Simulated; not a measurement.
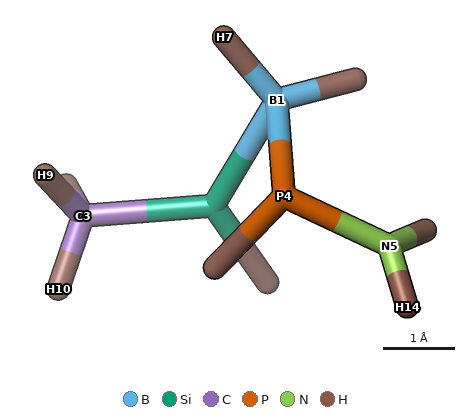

*The structure as given in the input (stick view, seen at a tilt; atoms are numbered from 1 in the order of the input).*

**Run report: CH$_{9}$BNPSi (charge −1), single-point calculation**

The run: single-point calculation of CH$_{9}$BNPSi, charge −1, multiplicity 2. Method and program: UKS PBE0-d3bj/def2-mTZVP.

The geometry comes from this level: PBE0-D4/def2-TZVP.

### The input
```yaml
crystal:
  periodic: [false, false, false]
  atoms:
    - {symbol: B, position_ang: [-1.020405, 0.288111, 1.135827]}
    - {symbol: Si, position_ang: [0.010535, -0.770548, -0.142462]}
    - {symbol: C, position_ang: [1.451523, -1.885527, 0.283853]}
    - {symbol: P, position_ang: [0.047307, 1.700598, 0.277787]}
    - {symbol: N, position_ang: [-0.969152, 2.202277, -0.945683]}
    - {symbol: H, position_ang: [-2.186506, 0.470806, 0.909375]}
    - {symbol: H, position_ang: [-0.676032, 0.126392, 2.276171]}
    - {symbol: H, position_ang: [-0.403941, -0.907261, -1.567304]}
    - {symbol: H, position_ang: [1.934645, -1.534827, 1.198165]}
    - {symbol: H, position_ang: [2.192113, -1.944961, -0.514581]}
    - {symbol: H, position_ang: [1.072020, -2.892890, 0.480087]}
    - {symbol: H, position_ang: [0.970424, 0.635096, -0.513119]}
    - {symbol: H, position_ang: [-1.808558, 1.688919, -1.165946]}
    - {symbol: H, position_ang: [-0.626975, 2.794617, -1.683470]}
basis:
  gaussian: {orbitals: def2-mTZVP}
total_charge: -1
magnetization: {spin_polarized: true, initial_magnetization: 1}
hamiltonian: {xc: {name: PBE0}, dispersion: d3bj}
outputs: {forces: true}
```

Launch command:
```bash
dft run in.yaml --threads 4 --pin off --events-out ev --progress --plain --max-ram 10444MiB
```

### The program's output
```
Error: YAML parse error: error: line 23 column 1: unknown field `outputs`, expected one of crystal, accuracy, basis, kpoints, hamiltonian, magnetization, projection, total_charge, correlation, batch, efield, external_charges, scf, relax, neb, saddle, md, ramp, phonons, dielectric, real_time, elastic, magnetic_configurations, gw, evaluate, workflow, output, checkpoint, execution
  --> <input>:23:1
   |
21 | magnetization: {spin_polarized: true, initial_magnetization: 1}
22 | hamiltonian: {xc: {name: PBE0}, dispersion: d3bj}
23 | outputs: {forces: true}
   | ^ unknown field `outputs`, expected one of crystal, accuracy, basis, kpoints, hamiltonian, magnetization, projection, total_charge, correlation, batch, efield, external_charges, scf, relax, neb, saddle, md, ramp, phonons, dielectric, real_time, elastic, magnetic_configurations, gw, evaluate, workflow, output, checkpoint, execution
```

### Outcome

| quantity | value |
| --- | --- |
| outcome | refused by the program |
| hardware | 4 threads of Arm Neoverse V2, 23 GiB of memory available, shared host |

### Diagnosis

This input holds a deliberate fault: key. The program refused the input: “YAML parse error: error: line 23 column 1: unknown field `outputs`, expected one of crystal, accuracy, basis, kpoints, hamiltonian, magnetization, projection, total_charge, correlation, batch, efield, external_charges, scf, relax, neb, saddle, md, ramp, phonons, dielectric, real_time, elastic, magnetic_configurations, …”

Cost: the run behind this (14 atoms in its input) lasted 0.05 s of wall time on 4 threads of Arm Neoverse V2. The machine was shared with other jobs. The program was a development build.
